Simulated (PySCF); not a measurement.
# BrH4NO, a complex of two parts: interaction energy and NMR shifts, part 4 of 4

PySCF 2.14.0. Atoms count from 0, parts from 1.

### Step 20. NMR shieldings: PBE0/pcSseg-1, 1.45 Å

The job: settings as JSON, then the geometry in Å.

```
{"job": {"kind": "nmr", "xc": "PBE0", "basis": "pcSseg-1", "pop": false}, "charge": 0, "multiplicity": 1, "parts": [{"atoms": "0-1", "charge": 0, "multiplicity": 1}, {"atoms": "2-6", "charge": 0, "multiplicity": 1}]}
Br     0.667519     0.316181    -0.503574
H     -0.478648    -0.370980     0.050620
O     -1.682619    -0.990174     0.575522
N     -1.580214    -2.227558     1.220399
H     -2.573833    -0.626696     0.657114
H     -2.234840    -2.873905     0.783687
H     -1.833456    -2.106520     2.199398
```

Level: GIAO PBE0/pcSseg-1 NMR shielding, non-relativistic, gas phase.

The log of the run:

```text
coarse grid: 27520 points
cycle   1  E = -2705.6907371635  dE = -1.027e+00  |g| = 7.862e-01  |ddm| = 2.155e+00
cycle   2  E = -2705.6908535614  dE = -1.164e-04  |g| = 5.665e-01  |ddm| = 5.800e-01
cycle   3  E = -2705.7264947797  dE = -3.564e-02  |g| = 2.380e-01  |ddm| = 4.030e-01
cycle   4  E = -2705.7358649247  dE = -9.370e-03  |g| = 3.023e-02  |ddm| = 1.426e-01
cycle   5  E = -2705.7360080732  dE = -1.431e-04  |g| = 1.034e-02  |ddm| = 2.297e-02
cycle   6  E = -2705.7360291446  dE = -2.107e-05  |g| = 1.347e-03  |ddm| = 6.589e-03
cycle   7  E = -2705.7360295454  dE = -4.008e-07  |g| = 3.760e-04  |ddm| = 1.393e-03
final grid: 56768 points
cycle   8  E = -2705.7360300055  dE = -9.664e-09  |g| = 3.450e-04  |ddm| = 6.307e-04
cycle   9  E = -2705.7360300042  dE =  1.248e-09  |g| = 3.633e-04  |ddm| = 5.915e-04
cycle  10  E = -2705.7360300376  dE = -3.337e-08  |g| = 4.081e-05  |ddm| = 3.022e-04
cycle  11  E = -2705.7360300379  dE = -3.038e-10  |g| = 3.071e-06  |ddm| = 2.666e-05
converged SCF energy = -2705.7360300379

GIAO shielding tensors (ppm)
atom      isotropic    diamagn.    paramagn.     s11        s22        s33       span
  0 Br    2790.746    3124.706    -333.961   2600.420   2647.746   3124.071    523.651
  1 H       20.720      23.111      -2.390      2.724      3.130     56.307     53.583
  2 O      244.946     392.240    -147.294    216.902    243.244    274.693     57.792
  3 N      134.674     301.911    -167.237     43.056    104.146    256.820    213.764
  4 H       27.899      31.723      -3.825     17.836     27.184     38.677     20.841
  5 H       26.519      26.402       0.116     21.376     23.565     34.616     13.240
  6 H       26.529      26.709      -0.180     21.407     23.571     34.609     13.202
```

Run time: 5.6 s. Hardware: 1 thread of Arm Neoverse N1, shared host; peak memory 0.44 GiB.

In short: σ Br0 2791, O2 244.9, N3 134.7, H1 20.72, H5 26.52 ppm.

### Step 21. Counterpoise and decomposition: 3.63 Å

The job: settings as JSON, then the geometry in Å.

```
{"job": {"kind": "inter", "xc": "B3LYP", "basis": "def2-TZVPD", "disp": "d4"}, "charge": 0, "multiplicity": 1, "parts": [{"atoms": "0-1", "charge": 0, "multiplicity": 1}, {"atoms": "2-6", "charge": 0, "multiplicity": 1}]}
Br     0.667519     0.316181    -0.503574
H     -0.478648    -0.370980     0.050620
O     -3.488576    -1.918966     1.362876
N     -3.386171    -3.156350     2.007753
H     -4.379790    -1.555488     1.444468
H     -4.040797    -3.802697     1.571041
H     -3.639413    -3.035312     2.986752
```

Method: B3LYP-D4/def2-TZVPD interaction energy, counterpoise and uncorrected, gas phase.

The log of the run:

```text
part 1, own basis, geometry of the cluster: E = -2574.7897394284 (as before)

part 2, own basis, geometry of the cluster: E = -131.7735194220 (as before)

part 1, own basis, relaxed alone: E = -2574.7899494774 (as before)

part 2, own basis, relaxed alone: E = -131.7737896987 (as before)

cluster
final grid: 56768 points
cycle   1  E = -2706.5650498397  dE = -2.030e-04  |g| = 1.180e-02  |ddm| = 1.765e-01
cycle   2  E = -2706.5650350985  dE =  1.474e-05  |g| = 1.508e-02  |ddm| = 2.116e-02
cycle   3  E = -2706.5650941106  dE = -5.901e-05  |g| = 1.911e-03  |ddm| = 1.025e-02
cycle   4  E = -2706.5650947218  dE = -6.112e-07  |g| = 6.444e-04  |ddm| = 1.177e-03
cycle   5  E = -2706.5650947925  dE = -7.068e-08  |g| = 1.101e-04  |ddm| = 3.447e-04
cycle   6  E = -2706.5650947939  dE = -1.365e-09  |g| = 3.088e-05  |ddm| = 9.126e-05
cycle   7  E = -2706.5650947940  dE = -1.714e-10  |g| = 1.166e-05  |ddm| = 3.463e-05
converged SCF energy = -2706.5650947940

part 1 in the basis of the cluster
final grid: 56768 points
cycle   1  E = -2574.7898175935  dE = -7.943e-05  |g| = 3.073e-04  |ddm| = 1.421e-01
cycle   2  E = -2574.7898176165  dE = -2.298e-08  |g| = 1.713e-04  |ddm| = 3.252e-03
cycle   3  E = -2574.7898176186  dE = -2.139e-09  |g| = 5.508e-05  |ddm| = 1.529e-04
cycle   4  E = -2574.7898176191  dE = -4.316e-10  |g| = 1.092e-05  |ddm| = 5.560e-05
converged SCF energy = -2574.7898176191

part 2 in the basis of the cluster
final grid: 56768 points
cycle   1  E = -131.7735459493  dE = -2.663e-05  |g| = 3.095e-04  |ddm| = 9.713e-02
cycle   2  E = -131.7735460177  dE = -6.845e-08  |g| = 1.292e-04  |ddm| = 4.131e-03
cycle   3  E = -131.7735460182  dE = -4.756e-10  |g| = 1.261e-04  |ddm| = 3.456e-04
cycle   4  E = -131.7735460213  dE = -3.126e-09  |g| = 8.190e-06  |ddm| = 1.031e-04
cycle   5  E = -131.7735460213  dE = -1.160e-11  |g| = 2.733e-06  |ddm| = 5.961e-06
converged SCF energy = -131.7735460213

Interaction energy (kcal/mol)
  counterpoise       -1.266
  uncorrected        -1.333
  dispersion part    -0.180
  deformation         0.302
  binding            -0.965

Decomposition of the uncorrected value (kcal/mol)
  electrostatic      -1.062
  Pauli               0.065
  orbital            -0.156
  dispersion         -0.180

Charge of each part in the cluster: -0.001 0.001
```

Wall time 10 s (1 thread of Arm Neoverse N1, shared host); peak memory 0.57 GiB.

In short: -1.27 kcal/mol with counterpoise, basis-set superposition error 0.07.

### Step 22. NMR shieldings: PBE0/pcSseg-1, 3.63 Å

The job: settings as JSON, then the geometry in Å.

```
{"job": {"kind": "nmr", "xc": "PBE0", "basis": "pcSseg-1", "pop": false}, "charge": 0, "multiplicity": 1, "parts": [{"atoms": "0-1", "charge": 0, "multiplicity": 1}, {"atoms": "2-6", "charge": 0, "multiplicity": 1}]}
Br     0.667519     0.316181    -0.503574
H     -0.478648    -0.370980     0.050620
O     -3.488576    -1.918966     1.362876
N     -3.386171    -3.156350     2.007753
H     -4.379790    -1.555488     1.444468
H     -4.040797    -3.802697     1.571041
H     -3.639413    -3.035312     2.986752
```

With the program's defaults for keys left out, this is: GIAO PBE0/pcSseg-1 NMR shielding, non-relativistic, gas phase.

The log of the run:

```text
coarse grid: 27520 points
cycle   1  E = -2705.6677928500  dE = -1.116e+00  |g| = 8.605e-01  |ddm| = 2.116e+00
cycle   2  E = -2705.6479802650  dE =  1.981e-02  |g| = 7.445e-01  |ddm| = 7.469e-01
cycle   3  E = -2705.7255744668  dE = -7.759e-02  |g| = 2.279e-01  |ddm| = 4.907e-01
cycle   4  E = -2705.7337365825  dE = -8.162e-03  |g| = 3.975e-02  |ddm| = 1.147e-01
cycle   5  E = -2705.7339564130  dE = -2.198e-04  |g| = 1.207e-02  |ddm| = 2.644e-02
cycle   6  E = -2705.7339842819  dE = -2.787e-05  |g| = 1.745e-03  |ddm| = 7.382e-03
cycle   7  E = -2705.7339847705  dE = -4.886e-07  |g| = 3.393e-04  |ddm| = 1.461e-03
final grid: 56768 points
cycle   8  E = -2705.7339855499  dE = -1.365e-08  |g| = 2.798e-04  |ddm| = 5.374e-04
cycle   9  E = -2705.7339855513  dE = -1.407e-09  |g| = 2.709e-04  |ddm| = 4.014e-04
cycle  10  E = -2705.7339855655  dE = -1.422e-08  |g| = 3.044e-05  |ddm| = 1.898e-04
cycle  11  E = -2705.7339855657  dE = -1.796e-10  |g| = 3.927e-06  |ddm| = 2.156e-05
converged SCF energy = -2705.7339855657

GIAO shielding tensors (ppm)
atom      isotropic    diamagn.    paramagn.     s11        s22        s33       span
  0 Br    2561.445    3122.636    -561.191   2278.666   2278.718   3126.949    848.283
  1 H       29.757      27.998       1.759     20.676     20.841     47.755     27.080
  2 O      261.130     394.802    -133.671    228.750    231.413    323.228     94.477
  3 N      137.631     298.105    -160.473     49.833    108.382    254.680    204.847
  4 H       29.304      32.678      -3.373     19.957     28.016     39.940     19.983
  5 H       26.871      24.994       1.877     21.821     24.707     34.086     12.265
  6 H       26.890      25.386       1.504     21.906     24.712     34.051     12.145
```

It took 5.2 s on 1 thread of Arm Neoverse N1, shared host; peak memory 0.43 GiB.

In short: σ Br0 2561, O2 261.1, N3 137.6, H5 26.87, H6 26.89 ppm.

### Step 23. Interaction energy: 5.45 Å

The job: settings as JSON, then the geometry in Å.

```
{"job": {"kind": "inter", "xc": "B3LYP", "basis": "def2-TZVPD", "disp": "d4"}, "charge": 0, "multiplicity": 1, "parts": [{"atoms": "0-1", "charge": 0, "multiplicity": 1}, {"atoms": "2-6", "charge": 0, "multiplicity": 1}]}
Br     0.667519     0.316181    -0.503574
H     -0.478648    -0.370980     0.050620
O     -4.993540    -2.692959     2.019004
N     -4.891135    -3.930343     2.663881
H     -5.884754    -2.329481     2.100596
H     -5.545761    -4.576690     2.227169
H     -5.144377    -3.809305     3.642880
```

Method: B3LYP-D4/def2-TZVPD interaction energy, counterpoise and uncorrected, gas phase.

The log of the run:

```text
part 1, own basis, geometry of the cluster: E = -2574.7897394284 (as before)

part 2, own basis, geometry of the cluster: E = -131.7735194220 (as before)

part 1, own basis, relaxed alone: E = -2574.7899494774 (as before)

part 2, own basis, relaxed alone: E = -131.7737896987 (as before)

cluster
final grid: 56768 points
cycle   1  E = -2706.5638750533  dE = -3.141e-05  |g| = 4.963e-03  |ddm| = 7.052e-02
cycle   2  E = -2706.5638723001  dE =  2.753e-06  |g| = 6.311e-03  |ddm| = 9.309e-03
cycle   3  E = -2706.5638829867  dE = -1.069e-05  |g| = 7.766e-04  |ddm| = 4.425e-03
cycle   4  E = -2706.5638830875  dE = -1.008e-07  |g| = 2.350e-04  |ddm| = 4.572e-04
cycle   5  E = -2706.5638830968  dE = -9.232e-09  |g| = 4.029e-05  |ddm| = 1.260e-04
cycle   6  E = -2706.5638830969  dE = -1.864e-10  |g| = 1.143e-05  |ddm| = 2.732e-05
converged SCF energy = -2706.5638830969

part 1 in the basis of the cluster
final grid: 56768 points
cycle   1  E = -2574.7897570611  dE = -1.785e-05  |g| = 9.006e-05  |ddm| = 5.153e-02
cycle   2  E = -2574.7897570642  dE = -3.097e-09  |g| = 2.383e-05  |ddm| = 1.173e-03
cycle   3  E = -2574.7897570642  dE = -2.547e-11  |g| = 1.473e-05  |ddm| = 3.526e-05
converged SCF energy = -2574.7897570642

part 2 in the basis of the cluster
final grid: 56768 points
cycle   1  E = -131.7735256095  dE = -6.224e-06  |g| = 1.101e-04  |ddm| = 4.480e-02
cycle   2  E = -131.7735256201  dE = -1.051e-08  |g| = 3.973e-05  |ddm| = 1.970e-03
cycle   3  E = -131.7735256199  dE =  1.179e-10  |g| = 4.886e-05  |ddm| = 1.346e-04
cycle   4  E = -131.7735256204  dE = -4.516e-10  |g| = 4.590e-06  |ddm| = 2.857e-05
converged SCF energy = -131.7735256204

Interaction energy (kcal/mol)
  counterpoise       -0.405
  uncorrected        -0.420
  dispersion part    -0.028
  deformation         0.302
  binding            -0.104

Decomposition of the uncorrected value (kcal/mol)
  electrostatic      -0.371
  Pauli               0.004
  orbital            -0.025
  dispersion         -0.028

Charge of each part in the cluster: 0.000 -0.000
```

It took 8.1 s on 1 thread of Arm Neoverse N1, shared host; peak memory 0.57 GiB.

In short: -0.41 kcal/mol with counterpoise, basis-set superposition error 0.02.

### Step 24. NMR shieldings: PBE0/pcSseg-1, 5.45 Å

The job: settings as JSON, then the geometry in Å.

```
{"job": {"kind": "nmr", "xc": "PBE0", "basis": "pcSseg-1", "pop": false}, "charge": 0, "multiplicity": 1, "parts": [{"atoms": "0-1", "charge": 0, "multiplicity": 1}, {"atoms": "2-6", "charge": 0, "multiplicity": 1}]}
Br     0.667519     0.316181    -0.503574
H     -0.478648    -0.370980     0.050620
O     -4.993540    -2.692959     2.019004
N     -4.891135    -3.930343     2.663881
H     -5.884754    -2.329481     2.100596
H     -5.545761    -4.576690     2.227169
H     -5.144377    -3.809305     3.642880
```

Method: GIAO PBE0/pcSseg-1 NMR shielding, non-relativistic, gas phase.

The log of the run:

```text
coarse grid: 27520 points
cycle   1  E = -2705.6641248246  dE = -1.113e+00  |g| = 8.641e-01  |ddm| = 2.117e+00
cycle   2  E = -2705.6441783468  dE =  1.995e-02  |g| = 7.494e-01  |ddm| = 7.558e-01
cycle   3  E = -2705.7237545678  dE = -7.958e-02  |g| = 2.275e-01  |ddm| = 4.879e-01
cycle   4  E = -2705.7318448069  dE = -8.090e-03  |g| = 4.009e-02  |ddm| = 1.125e-01
cycle   5  E = -2705.7320685636  dE = -2.238e-04  |g| = 1.223e-02  |ddm| = 2.676e-02
cycle   6  E = -2705.7320971735  dE = -2.861e-05  |g| = 1.754e-03  |ddm| = 7.461e-03
cycle   7  E = -2705.7320976603  dE = -4.868e-07  |g| = 3.427e-04  |ddm| = 1.465e-03
final grid: 56768 points
cycle   8  E = -2705.7320999587  dE = -1.391e-08  |g| = 2.809e-04  |ddm| = 5.350e-04
cycle   9  E = -2705.7320999603  dE = -1.610e-09  |g| = 2.701e-04  |ddm| = 3.994e-04
cycle  10  E = -2705.7320999743  dE = -1.400e-08  |g| = 3.025e-05  |ddm| = 1.883e-04
cycle  11  E = -2705.7320999745  dE = -1.601e-10  |g| = 4.076e-06  |ddm| = 2.145e-05
converged SCF energy = -2705.7320999745

GIAO shielding tensors (ppm)
atom      isotropic    diamagn.    paramagn.     s11        s22        s33       span
  0 Br    2545.474    3122.403    -576.929   2254.786   2254.931   3126.706    871.920
  1 H       30.045      28.004       2.040     21.423     21.510     47.201     25.778
  2 O      258.316     398.441    -140.125    226.475    230.718    317.755     91.281
  3 N      138.761     294.713    -155.952     52.948    108.851    254.484    201.536
  4 H       29.349      33.104      -3.755     20.241     27.911     39.896     19.655
  5 H       26.941      23.439       3.502     21.895     24.945     33.984     12.089
  6 H       26.961      23.941       3.021     21.965     24.952     33.966     12.001
```

Run time: 5 s. Hardware: 1 thread of Arm Neoverse N1, shared host; peak memory 0.52 GiB.

In short: σ Br0 2545, O2 258.3, N3 138.8, H5 26.94, H6 26.96 ppm.

### Step 25. The curve

Energies in kcal/mol, with wall time:

| distance | counterpoise | BSSE | electrostatic | Pauli | orbital | dispersion | time |
| --- | --- | --- | --- | --- | --- | --- | --- |
| 1.45 Å | -0.60 | 0.24 | -24.55 | 47.38 | -22.15 | -1.52 | 14 s |
| 1.54 Å | -2.63 | 0.21 | -19.54 | 34.48 | -16.33 | -1.45 | 14 s |
| 1.63 Å | -3.90 | 0.19 | -15.62 | 25.00 | -12.10 | -1.36 | 15 s |
| 1.72 Å | -4.63 | 0.18 | -12.57 | 18.06 | -9.01 | -1.28 | 13 s |
| 1.81 Å | -4.99 | 0.17 | -10.21 | 13.00 | -6.76 | -1.20 | 18 s |
| 1.91 Å | -5.10 | 0.16 | -8.38 | 9.34 | -5.11 | -1.12 | 15 s |
| 2.00 Å | -5.03 | 0.16 | -6.95 | 6.70 | -3.89 | -1.04 | 14 s |
| 2.27 Å | -4.31 | 0.14 | -4.27 | 2.46 | -1.82 | -0.82 | 13 s |
| 2.72 Å | -2.86 | 0.12 | -2.33 | 0.50 | -0.64 | -0.51 | 12 s |
| 3.63 Å | -1.27 | 0.07 | -1.06 | 0.07 | -0.16 | -0.18 | 10 s |
| 5.45 Å | -0.41 | 0.02 | -0.37 | 0.00 | -0.02 | -0.03 | 8.1 s |

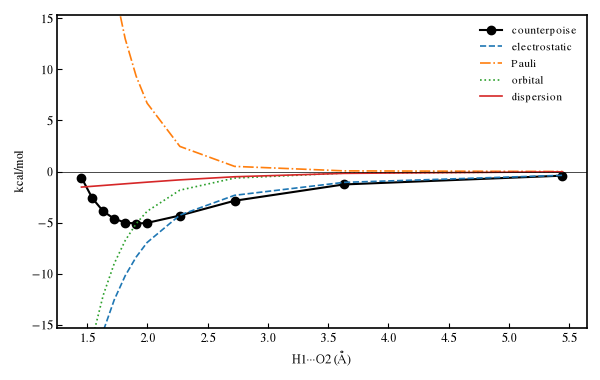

Interaction energy and its terms along the rigid scan.

### Step 26. Summary of results

This closing draws on all 4 parts.

| quantity | value |
| --- | --- |
| point group | C1 |
| rotational constants (main isotopes) | 41.02, 1.54, 1.49 GHz |
| shieldings of H, Br, O, N (PBE0/pcSseg-1) | H1 26.5, H5 26.7, H6 26.7, H4 28.7, Br0 2677.4, O2 257.6, N3 134.7 ppm |
| lowest point of the scan | -5.10 kcal/mol at 1.91 Å |

**Reading.** The optimisation took 8 steps and gained 0.066 eV; among the close pairs (by a distance rule), Br0–H1 changed most, from 1.411 to 1.447 Å. No frequency check was run at this level, so the end point may be a saddle. Spectra in the summary belong to the point at 1.91 Å. At PBE0/pcSseg-1: The widest tensor belongs to Br0: span 682 ppm, with a paramagnetic part of -446 ppm. Along the rigid scan the energy is lowest at H1···O2 = 1.91 Å (-5.10 kcal/mol), and -0.41 remains at 5.45 Å. Spin-orbit coupling is left out, which matters for shieldings and couplings at and beside the heavy atoms.
